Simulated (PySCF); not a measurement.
## Spin–spin coupling calculation, with input and output: C3H2FN3

System: C3H2FN3.
Method: OPBE/cc-pVDZ indirect spin-spin coupling, non-relativistic, gas phase (PySCF 2.14.0).

The run did not end well. The geometry comes from this level: GFN2-xTB, altered.

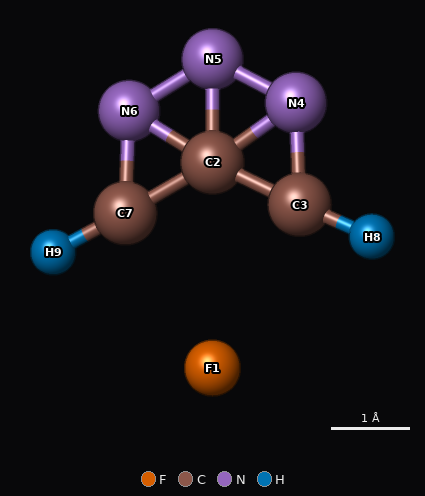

*The structure as given in the input (ball-and-stick view, seen at an oblique angle; atoms are numbered from 1 in the order of the input). Sticks are drawn by distance; a stretched bond gets none, so the picture shows separate pieces.*

**Input file**
```
{"job": {"kind": "j", "xc": "OPBE", "basis": "cc-pVDZ", "scf": {"max_cycle": 96}}, "charge": 0, "multiplicity": 1}
F      0.313336     2.075390     0.569898
C     -0.071630    -0.485002    -0.078482
C     -1.151128     0.239997     0.180885
N     -1.291433    -1.035791    -0.146920
N     -0.264566    -1.768858    -0.404726
N      0.940453    -1.316820    -0.360867
C      1.182036    -0.053401    -0.044405
H     -2.049583     0.803251     0.387420
H      2.213594     0.267031    -0.024933
```

The first line tells a small driver script what to run in PySCF; the rest is the geometry in Å.

Hardware: 1 CPU thread, shared host.

Launched with:
```bash
OMP_NUM_THREADS=1 python <driver script> task.json out
```

**Output**
```
final grid: 88952 points
cycle   1  E = -378.4444112840  dE =  3.081e+00  |g| = 1.158e+00  |ddm| = 6.598e+00
cycle   2  E = -363.1962912848  dE =  1.525e+01  |g| = 4.868e+00  |ddm| = 1.052e+01
cycle   3  E = -378.5859869245  dE = -1.539e+01  |g| = 6.905e-01  |ddm| = 1.039e+01
cycle   4  E = -378.6818017740  dE = -9.581e-02  |g| = 4.435e-01  |ddm| = 1.912e+00
cycle   5  E = -369.8179566459  dE =  8.864e+00  |g| = 4.660e+00  |ddm| = 5.607e+00
cycle   6  E = -373.1604486780  dE = -3.342e+00  |g| = 3.152e+00  |ddm| = 3.191e+00
cycle   7  E = -373.6848327519  dE = -5.244e-01  |g| = 3.058e+00  |ddm| = 5.858e-01
cycle   8  E = -373.6965402807  dE = -1.171e-02  |g| = 3.061e+00  |ddm| = 1.633e-02
cycle   9  E = -373.5847511012  dE =  1.118e-01  |g| = 3.040e+00  |ddm| = 1.605e-01
cycle  10  E = -378.6704984518  dE = -5.086e+00  |g| = 4.742e-01  |ddm| = 4.863e+00
[... 76 cycles left out ...]
cycle  87  E = -373.6514747436  dE =  4.731e-01  |g| = 3.078e+00  |ddm| = 1.345e+00
cycle  88  E = -378.7055831876  dE = -5.054e+00  |g| = 3.180e-01  |ddm| = 4.782e+00
cycle  89  E = -373.6452796791  dE =  5.060e+00  |g| = 3.048e+00  |ddm| = 4.881e+00
cycle  90  E = -374.3294254510  dE = -6.841e-01  |g| = 3.282e+00  |ddm| = 9.088e-01
cycle  91  E = -378.6817511359  dE = -4.352e+00  |g| = 4.399e-01  |ddm| = 4.736e+00
cycle  92  E = -373.8273094702  dE =  4.854e+00  |g| = 3.087e+00  |ddm| = 4.855e+00
cycle  93  E = -377.6599140310  dE = -3.833e+00  |g| = 1.641e+00  |ddm| = 3.259e+00
cycle  94  E = -374.5713690863  dE =  3.089e+00  |g| = 3.337e+00  |ddm| = 3.302e+00
cycle  95  E = -375.5334765973  dE = -9.621e-01  |g| = 3.274e+00  |ddm| = 8.038e-01
cycle  96  E = -374.8787293836  dE =  6.547e-01  |g| = 3.367e+00  |ddm| = 9.537e-01
SCF not converged, last energy = -374.8787293836
```

**What the run reported**

| quantity | value |
| --- | --- |
| outcome | not converged |
| total energy | −374.878729 hartree |
| HOMO | −3.70 eV |
| LUMO | −3.65 eV |
| dipole moment | 37.08 D |
| wall time | 58 s |
| peak memory | 0.46 GiB |

Some settings of this run were drawn to be unusual or wrong. The run did not converge. At least one of its steps failed, so the values that rest on that step are not results.

Hardware used: one thread of Arm Neoverse V1. The machine was shared with other jobs.
